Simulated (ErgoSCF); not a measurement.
# C2H6 (ethane) at HF/def2-SVPD

What is the electronic atomisation energy of C2H6 (ethane) at HF/def2-SVPD? 

Program for the calculation: ErgoSCF 3.8.

10 further runs of the same task are left out: 6 that didn't finish, 4 set aside as unsound or not needed.

### 1 The structure to begin with

C2H6 has 8 atoms, charge 0, and is taken as a singlet. As SMILES, `CC`. Geometry: relaxed at PBE0-D4/def2-TZVP.

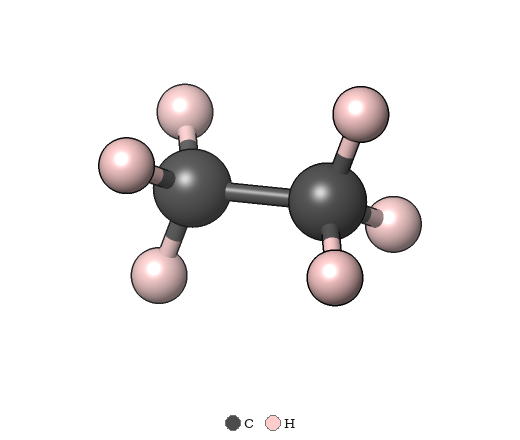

The structure, seen from a chosen angle (carbon dark grey, hydrogen pink).

### 2 A single-point energy at HF/def2-SVPD

Contents of input.xyz:

```xyz
8
C2H6
C     -0.326800     0.132200    -0.672500
C      0.326800    -0.132200     0.672500
H      0.070500    -0.529600    -1.445900
H     -1.407100    -0.025700    -0.629000
H     -0.158600     1.160200    -1.002400
H     -0.070400     0.529600     1.445900
H      1.407100     0.025600     0.628900
H      0.158500    -1.160100     1.002500
```

Contents of ergo.in:

```
set_nthreads("env")
scf.max_number_of_iterations = 120
scf.use_diagonalization = 1
basis = "def2-SVPD"
scf.output_mulliken_pop = 1
tmpdir = "."
molecule "input.xyz"
run "HF"
```

The basis set def2-SVPD is read from a file made from the Basis Set Exchange's data (not shown).

On the command line:

```bash
$ ergo ergo.in
```

Standard output:

```text
[...]
INSC SCF_general constructor, number of basis functions: 88
[...]
INSC Energy   1 =        -17.49529817319
[...]
INDE E_LUMO =          0.10379536782
[...]
INSC Energy  13 =        -79.17697784947  ( diff      0.000000000000185 )
[...]
RESC CONVERGED after  13 iterations.
RESC FINAL ENERGY:        -79.17697784947
[...]
INSC SCF: dipole_moment_x [atomic units] =      -0.00000706
INSC SCF: dipole_moment_y [atomic units] =      -0.00001154
INSC SCF: dipole_moment_z [atomic units] =       0.00002374
[...]
```

Run time: 23 s. Hardware: 1 thread of Intel Xeon 6975P-C (Granite Rapids), shared host; peak memory 0.26 GiB.

### 3 The C atom at the same level

Contents of molecule.xyz:

```xyz
1

C      0.000000     0.000000     0.000000
```

Contents of input.ego:

```
set_nthreads(1)
basis = "def2-SVPD"
scf.use_diagonalization = 1
scf.max_number_of_iterations = 120
spin_polarization = 2
charge = 0
tmpdir = "."
scf.output_mulliken_pop = 1
molecule "molecule.xyz"
run "HF"
```

The basis set def2-SVPD is read from a file made from the Basis Set Exchange's data (not shown).

Run the same way, it converges to -37.64626 Eh (log not shown).

### 4 The H atom, same level

Contents of input.ego:

```
# HF on H
set_nthreads(1)
molecule_inline
H    0.00000000   0.00000000   0.00000000
EOF
tmpdir = "."
basis = "def2-SVPD"
scf.output_mulliken_pop = 1
spin_polarization = 1
scf.max_number_of_iterations = 120
scf.use_diagonalization = 1
run "HF"
```

The basis set def2-SVPD is read from a file made from the Basis Set Exchange's data (not shown).

Run the same way, it converges to -0.49928 Eh (log not shown).

### 5 Summary of results

At HF/def2-SVPD:

| quantity | value |
| --- | --- |
| molecule: total energy | -79.17698 Eh |
| molecule: dipole moment | 0.00 D |
| C atom: total energy | -37.64626 Eh |
| C atom: dipole moment | 0.00 D |
| C atom: ⟨S²⟩ | 2.010 |
| H atom: total energy | -0.49928 Eh |
| H atom: dipole moment | 0.00 D |
| H atom: ⟨S²⟩ | 0.750 |
| electronic atomisation energy | 24.185 eV |

Taking the molecule apart into free atoms costs 24.19 eV (558 kcal/mol), before zero-point energy and without spin-orbit coupling. Hartree–Fock lacks the correlation of the bonding pairs, which as a rule makes this value much too low; in minimal bases other errors can mask that.
